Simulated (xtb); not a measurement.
Frequency calculation, with input and output: C3H2Br (charge +1)

The run: frequency calculation of C3H2Br, charge +1. Method and program: GFN2-xTB (xtb 6.7.1).

The geometry was optimised with GFN2-xTB.

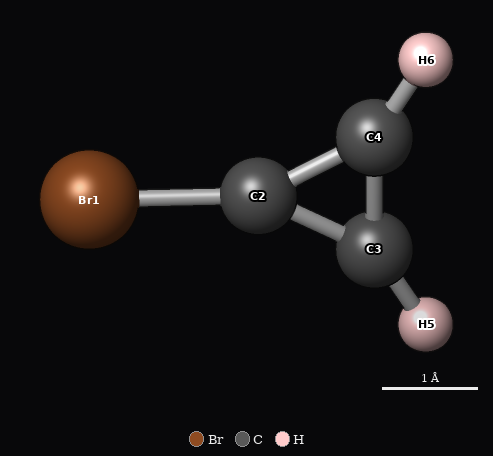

Fig. 1: The input geometry (ball-and-stick view, seen at a tilt; atoms are numbered from 1 in the order of the input). Bond lengths as drawn: Br–C 1.78 Å, C–C 1.37 to 1.40 Å and C–H 1.07 Å.

Input (coord):
```
$coord
     -3.632431556756     -2.817354884682      0.909638567350  br
     -1.023230004701     -0.793722766865      0.255736636446  c
      1.572289930211     -0.407784000433     -0.090404497802  c
     -0.036055974458      1.599558678189     -0.294740583658  c
      3.455515396968     -1.157192689676     -0.148910418621  h
     -0.336068894003      3.576495663467     -0.631281909192  h
$end
```

File xcontrol:
```
$chrg 1
$spin 0
$hess
   sccacc=30
$end
```

Hardware: 1 thread of Intel Xeon @ 2.50GHz (Skylake/Cascade Lake), 189 GiB of memory available, shared host.

Launch command:
```bash
xtb coord --hess --gfn 2 -I xcontrol > run.log 2> xtb.err
```

What the program printed:
```
* xtb version 6.7.1
   ID    Z sym.   atoms
    1   35 br     1
    2    6 c      2-4
    3    1 h      5, 6

           -------------------------------------------------
          |                Calculation Setup                |
           -------------------------------------------------

          program call               : xtb coord --hess --gfn 2 -I xcontrol
          coordinate file            : coord
          omp threads                :                     1

           -------------------------------------------------
          |                 G F N 2 - x T B                 |
           -------------------------------------------------

      * Hamiltonian:
        H0-scaling (s, p, d)           1.850000    2.230000    2.230000
        zeta-weighting                 0.500000
      * Dispersion:
        s8                             2.700000
        a1                             0.520000
        a2                             5.000000
        s9                             5.000000
      * Repulsion:
        kExp                           1.500000    1.000000
        rExp                           1.000000
      * Coulomb:
        alpha                          2.000000
        third order                    shell-resolved
        anisotropic                    true
        a3                             3.000000
        a5                             4.000000
        cn-shift                       1.200000
        cn-exp                         4.000000
        max-rad                        5.000000

          ...................................................
          :                      SETUP                      :
          :.................................................:
          :  # basis functions                  24          :
          :  # atomic orbitals                  23          :
          :  # shells                           11          :
          :  # electrons                        20          :
          :  max. iterations                   250          :
          :  Hamiltonian                  GFN2-xTB          :
          :  restarted?                      false          :
          :  GBSA solvation                  false          :
          :  PC potential                    false          :
          :  electronic temp.          300.0000000     K    :
          :  accuracy                    1.0000000          :
          :  -> integral cutoff          0.2500000E+02      :
          :  -> integral neglect         0.1000000E-07      :
          :  -> SCF convergence          0.1000000E-05 Eh   :
          :  -> wf. convergence          0.1000000E-03 e    :
          :  Broyden damping             0.4000000          :
          :  net charge                          1          :
          :  unpaired electrons                  0          :
          ...................................................

 iter      E             dE          RMSdq      gap      omega  full diag
   1    -11.0288817 -0.110289E+02  0.815E+00    4.43       0.0  T
   2    -11.0628768 -0.339951E-01  0.465E+00    2.83       1.0  T
   3    -11.0606177  0.225911E-02  0.253E+00    3.61       1.0  T
   4    -11.0699936 -0.937592E-02  0.525E-01    3.02       1.0  T
   5    -11.0711823 -0.118869E-02  0.286E-01    3.08       1.0  T
   6    -11.0712655 -0.831298E-04  0.105E-01    3.09       1.0  T
   7    -11.0712780 -0.124935E-04  0.764E-02    3.07       1.0  T
   8    -11.0712836 -0.560834E-05  0.293E-02    3.08       1.4  T
   9    -11.0712844 -0.863770E-06  0.744E-03    3.08       5.5  T
  10    -11.0712845 -0.639614E-07  0.170E-03    3.08      24.1  T
  11    -11.0712845  0.325656E-08  0.116E-03    3.08      35.2  T
  12    -11.0712845 -0.540993E-08  0.596E-04    3.08      68.5  T
  13    -11.0712845 -0.520043E-09  0.197E-05    3.08    2070.5  T

   *** convergence criteria satisfied after 13 iterations ***

         #    Occupation            Energy/Eh            Energy/eV
      -------------------------------------------------------------
         1        2.0000           -1.0679953             -29.0616
       ...           ...                  ...                  ...
         4        2.0000           -0.8342262             -22.7005
         5        2.0000           -0.7902118             -21.5028
         6        2.0000           -0.7776002             -21.1596
         7        2.0000           -0.7478838             -20.3510
         8        2.0000           -0.7398815             -20.1332
         9        2.0000           -0.6817440             -18.5512
        10        2.0000           -0.6538045             -17.7909 (HOMO)
        11                         -0.5406858             -14.7128 (LUMO)
        12                         -0.5363736             -14.5955
        13                         -0.4415004             -12.0138
        14                         -0.3135510              -8.5322
        15                         -0.2042295              -5.5574
       ...                                ...                  ...
        23                          0.5496872              14.9577
      -------------------------------------------------------------
                  HL-Gap            0.1131187 Eh            3.0781 eV
             Fermi-level           -0.5972452 Eh          -16.2519 eV

 SCC (total)                   0 d,  0 h,  0 min,  0.010 sec
 SCC setup                      ...        0 min,  0.000 sec (  1.298%)
 Dispersion                     ...        0 min,  0.000 sec (  0.554%)
 classical contributions        ...        0 min,  0.000 sec (  0.191%)
 integral evaluation            ...        0 min,  0.001 sec ( 14.231%)
 iterations                     ...        0 min,  0.006 sec ( 60.189%)
 molecular gradient             ...        0 min,  0.002 sec ( 21.297%)
 printout                       ...        0 min,  0.000 sec (  1.848%)

         :::::::::::::::::::::::::::::::::::::::::::::::::::::
         ::                     SUMMARY                     ::
         :::::::::::::::::::::::::::::::::::::::::::::::::::::
         :: total energy             -10.915036241169 Eh    ::
         :: gradient norm              0.000083465442 Eh/a0 ::
         :: HOMO-LUMO gap              3.078116215101 eV    ::
         ::.................................................::
         :: SCC energy               -11.071283910524 Eh    ::
         :: -> isotropic ES            0.128031280776 Eh    ::
         :: -> anisotropic ES         -0.015758352386 Eh    ::
         :: -> anisotropic XC          0.011568547803 Eh    ::
         :: -> dispersion             -0.002801169120 Eh    ::
         :: repulsion energy           0.156247669355 Eh    ::
         :: add. restraining           0.000000000000 Eh    ::
         :: total charge               1.000000000000 e     ::
         :::::::::::::::::::::::::::::::::::::::::::::::::::::

           -------------------------------------------------
          |                Numerical Hessian                |
           -------------------------------------------------
step length          :   0.00500
SCC accuracy         :  30.00000
Hessian scale factor :   1.00000
frozen atoms in %    :   0.00000    0
RMS gradient         :   0.00008
estimated CPU  time      0.00 min

writing file <hessian>.

 projected vibrational frequencies (cm⁻¹)
eigval :       -0.00    -0.00    -0.00     0.00     0.00     0.00
eigval :      286.03   338.86   499.89   795.80   816.23   873.31
eigval :      879.88  1129.05  1264.76  1732.61  3113.23  3145.03
           -------------------------------------------------
          |                Property Printout                |
           -------------------------------------------------

    * Orbital Energies and Occupations

         #    Occupation            Energy/Eh            Energy/eV
      -------------------------------------------------------------
         1        2.0000           -1.0679952             -29.0616
         2        2.0000           -0.9653142             -26.2675
         3        2.0000           -0.8451626             -22.9980
         4        2.0000           -0.8342262             -22.7005
         5        2.0000           -0.7902119             -21.5028
         6        2.0000           -0.7776002             -21.1596
         7        2.0000           -0.7478839             -20.3510
         8        2.0000           -0.7398815             -20.1332
         9        2.0000           -0.6817439             -18.5512
        10        2.0000           -0.6538044             -17.7909 (HOMO)
        11                         -0.5406858             -14.7128 (LUMO)
        12                         -0.5363736             -14.5955
        13                         -0.4415004             -12.0138
        14                         -0.3135510              -8.5322
        15                         -0.2042295              -5.5574
        16                         -0.2039906              -5.5509
        17                         -0.1945396              -5.2937
        18                         -0.1461800              -3.9778
        19                         -0.1026862              -2.7942
        20                         -0.0966988              -2.6313
        21                          0.2020621               5.4984
       ...                                ...                  ...
        23                          0.5496872              14.9577
      -------------------------------------------------------------
                  HL-Gap            0.1131186 Eh            3.0781 eV
             Fermi-level           -0.5972451 Eh          -16.2519 eV

     #   Z          covCN         q      C6AA      α(0)
     1  35 br       0.938     0.216   179.104    21.578
     2   6 c        2.881     0.193    23.895     8.014
     3   6 c        2.895     0.077    26.275     8.404
     4   6 c        2.895     0.077    26.275     8.404
     5   1 h        0.926     0.218     1.010     1.571
     6   1 h        0.926     0.218     1.010     1.571

 Mol. C6AA /au·bohr⁶  :        931.872104
 Mol. C8AA /au·bohr⁸  :      37943.121209
 Mol. α(0) /au        :         49.543343

Wiberg/Mayer (AO) data.
largest (>0.10) Wiberg bond orders for each atom

 ---------------------------------------------------------------------------
     #   Z sym  total        # sym  WBO       # sym  WBO       # sym  WBO
 ---------------------------------------------------------------------------
     1  35 br   1.610 --     2 c    1.353     3 c    0.125     4 c    0.125
     2   6 c    3.892 --     1 br   1.353     4 c    1.258     3 c    1.258
     3   6 c    3.820 --     4 c    1.500     2 c    1.258     5 h    0.924
                             1 br   0.125
     4   6 c    3.820 --     3 c    1.500     2 c    1.258     6 h    0.924
                             1 br   0.125
     5   1 h    0.952 --     3 c    0.924
     6   1 h    0.952 --     4 c    0.924
 ---------------------------------------------------------------------------

Topologies differ in total number of bonds
Writing topology from bond orders to xtbtopo.mol

molecular dipole:
                 x           y           z       tot (Debye)
 q only:       -0.182      -0.141       0.046
   full:       -0.349      -0.271       0.087       1.144
molecular quadrupole (traceless):
                xx          xy          yy          xz          yz          zz
 q only:        3.163       1.765       2.050      -1.260      -1.622      -5.213
  q+dip:        4.276       1.975       2.959      -1.646      -2.219      -7.235
   full:        3.342       2.906       1.689      -1.476      -1.647      -5.031

           -------------------------------------------------
          |               Frequency Printout                |
           -------------------------------------------------
 projected vibrational frequencies (cm⁻¹)
eigval :       -0.00    -0.00    -0.00     0.00     0.00     0.00
eigval :      286.03   338.86   499.89   795.80   816.23   873.31
eigval :      879.88  1129.05  1264.76  1732.61  3113.23  3145.03
 reduced masses (amu)
Molecule has the following symmetry elements: (C2) 2*(sigma)
It seems to be the C2v point group
   1:  9.40   2: 14.43   3: 65.30   4: 77.85   5: 60.34   6: 15.93   7: 13.18   8: 12.31
   9: 32.79  10:  3.27  11:  4.51  12:  1.79  13:  3.83  14: 11.46  15: 12.04  16: 11.16
  17:  1.92  18:  2.36
 IR intensities (km·mol⁻¹)
   1:  3.87   2: 16.01   3:  5.34   4:  0.92   5:  2.58   6: 15.31   7: 12.01   8:  4.05
   9:  1.60  10: 76.19  11:  0.20  12:  1.27  13:  1.76  14: 72.14  15:379.49  16: 48.92
  17:414.32  18:176.99
 Raman intensities (Ä⁴*amu⁻¹)
   1:  0.00   2:  0.00   3:  0.00   4:  0.00   5:  0.00   6:  0.00   7:  0.00   8:  0.00
   9:  0.00  10:  0.00  11:  0.00  12:  0.00  13:  0.00  14:  0.00  15:  0.00  16:  0.00
  17:  0.00  18:  0.00
 output can be read by thermo (or use thermo option).
 writing <g98.out> molden fake output.
 recommended (thermochemical) frequency scaling factor: 1.0
           -------------------------------------------------
          |             Thermodynamic Functions             |
           -------------------------------------------------

c2v symmetry found (for desy threshold:  0.10E+00) used in thermo

          ...................................................
          :                      SETUP                      :
          :.................................................:
          :  # frequencies                          12      :
          :  # imaginary freq.                       0      :
          :  linear?                             false      :
          :  only rotor calc.                    false      :
          :  symmetry                              c2v      :
          :  rotational number                       2      :
          :  scaling factor                  1.0000000      :
          :  rotor cutoff                   50.0000000 cm⁻¹ :
          :  imag. cutoff                  -20.0000000 cm⁻¹ :
          :.................................................:

    mode    ω/cm⁻¹     T·S(HO)/kcal·mol⁻¹    T·S(FR)/kcal·mol⁻¹   T·S(vib)
   ------------------------------------------------------------------------
       1    286.03    -0.44643 ( 99.91%)    -0.53976 (  0.09%)    -0.44651
   ------------------------------------------------------------------------

   temp. (K)  partition function   enthalpy   heat capacity  entropy
                                   cal/mol     cal/K/mol   cal/K/mol   J/K/mol
 298.15  VIB   1.97                  843.577      7.350      4.177
         ROT  0.313E+05              888.752      2.981     23.552
         INT  0.617E+05             1732.330     10.331     27.729
         TR   0.124E+28             1481.254      4.968     40.192
         TOT                        3213.5836    15.2987    67.9214   284.1831

       T/K    H(0)-H(T)+PV         H(T)/Eh          T*S/Eh         G(T)/Eh
   ------------------------------------------------------------------------
    298.15    0.512117E-02    0.390082E-01    0.322716E-01    0.673654E-02
   ------------------------------------------------------------------------

         :::::::::::::::::::::::::::::::::::::::::::::::::::::
         ::                  THERMODYNAMIC                  ::
         :::::::::::::::::::::::::::::::::::::::::::::::::::::
         :: total free energy         -10.908299697596 Eh   ::
         ::.................................................::
         :: total energy              -10.915036241169 Eh   ::
         :: zero point energy           0.033887012120 Eh   ::
         :: G(RRHO) w/o ZPVE           -0.027150468547 Eh   ::
         :: G(RRHO) contrib.            0.006736543573 Eh   ::
         :::::::::::::::::::::::::::::::::::::::::::::::::::::

           -------------------------------------------------
          | TOTAL ENERGY              -10.915036241169 Eh   |
          | TOTAL ENTHALPY            -10.876028057601 Eh   |
          | TOTAL FREE ENERGY         -10.908299697596 Eh   |
          | GRADIENT NORM               0.000083516932 Eh/α |
          | HOMO-LUMO GAP               3.078114238319 eV   |
           -------------------------------------------------

------------------------------------------------------------------------
------------------------------------------------------------------------
 total:
 *  cpu-time:     0 d,  0 h,  0 min,  0.208 sec
 * ratio c/w:     0.989 speedup
 SCF:
 *  cpu-time:     0 d,  0 h,  0 min,  0.010 sec
 * ratio c/w:     0.960 speedup
 analytical hessian:
 *  cpu-time:     0 d,  0 h,  0 min,  0.175 sec
 * ratio c/w:     0.992 speedup
```

File vibspectrum:
```
$vibrational spectrum
#  mode     symmetry     wave number   IR intensity    selection rules
#                         cm**(-1)      (km*mol⁻¹)        IR
     1                      -0.00         0.00000          -
     2                      -0.00         0.00000          -
     3                      -0.00         0.00000          -
     4                       0.00         0.00000          -
     5                       0.00         0.00000          -
     6                       0.00         0.00000          -
     7        a            286.03        12.01179         YES
     8        a            338.86         4.04764         YES
     9        a            499.89         1.60464         YES
    10        a            795.80        76.19334         YES
    11        a            816.23         0.20360         YES
    12        a            873.31         1.27103         YES
    13        a            879.88         1.76278         YES
    14        a           1129.05        72.14457         YES
    15        a           1264.76       379.48996         YES
    16        a           1732.61        48.91715         YES
    17        a           3113.23       414.32051         YES
    18        a           3145.03       176.99308         YES
$end
```

Standard error:
```
normal termination of xtb
```

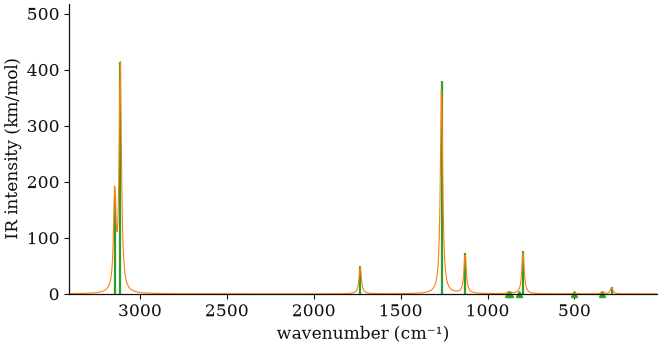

Fig. 2: Harmonic infrared spectrum, unscaled: sticks (degenerate modes added up, dark ones marked on the axis) with a Lorentzian envelope of 16 cm⁻¹ full width, scaled to the tallest stick. 12 modes from 286 to 3145 cm⁻¹, none imaginary. The strongest line is at 3113 cm⁻¹ (414 km/mol). All modes, in cm⁻¹ (km/mol): 286 (12.0), 339 (4.0), 500 (1.6), 796 (76), 816 (0.2), 873 (1.3), 880 (1.8), 1129 (72), 1265 (379), 1733 (49), 3113 (414), 3145 (177).

Key numbers:

- outcome: converged
- electrons treated: 20
- total energy: −10.915036 hartree
- dispersion energy: −0.002801 hartree
- basis functions: 24
- HOMO: −17.79 eV
- LUMO: −14.71 eV
- zero-point energy: 0.033887 hartree
- wavenumbers, lowest and highest: 286 and 3145 cm⁻¹
- peak memory: 0.073 GiB

Notes:

Settings noted for this run: method = gfn2-xtb; task = frequencies; x = {"hess_scc_accuracy": 30}; geo = {"prev": "A"}. These settings are looser than, or depart from, a standard set-up, so the numbers are not reference values for this system.
